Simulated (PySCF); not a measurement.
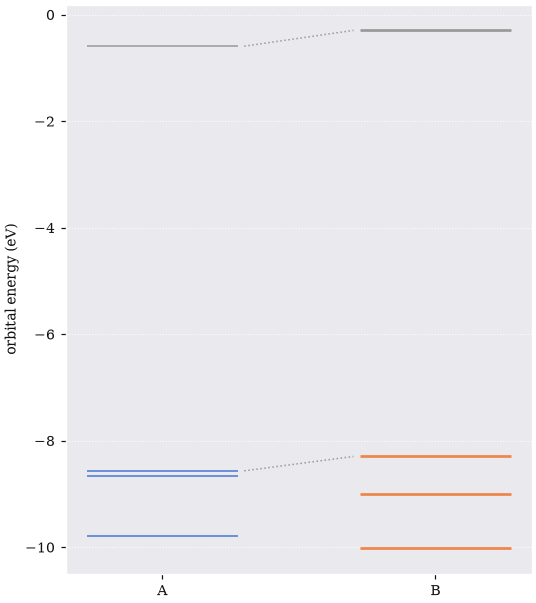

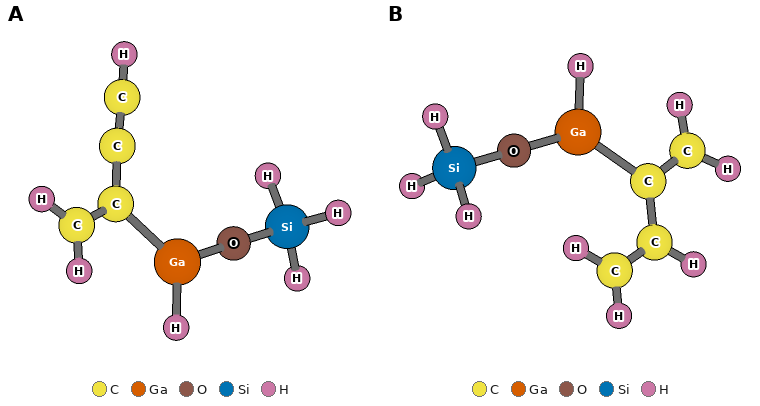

Related molecules: A is C₄H₇GaOSi, SMILES C#C[C](=C)[GaH][O][SiH3], singlet; B is C₄H₉GaOSi, SMILES C=C[C](=C)[GaH][O][SiH3], singlet. Frontier orbital energies, CAM-B3LYP/def2-SVPD with PySCF 2.14.0, at a GFN2-xTB geometry (no frequency check); drawn are at most three filled levels and, in grey, the LUMO with any level within 0.03 eV of it; dotted lines join the HOMOs and the LUMOs.

What does the change do to the frontier levels?

Answer. From A to B the HOMO rises by 0.27 eV and the LUMO rises by 0.30 eV, so the separation goes from 7.97 to 8.00 eV.

Caveats, for all or some of the runs: one conformer of a flexible molecule; the tight-binding geometry is rougher than a DFT one and adds to the error.

Run times: of two timed runs behind this (TDDFT CAM-B3LYP/def2-SVPD; inputs of 14 to 16 atoms), the shorter took 1.7 min of wall time and the longer 2.3 min, on one thread of Arm Neoverse N1. The hosts were shared, so the times are rough.
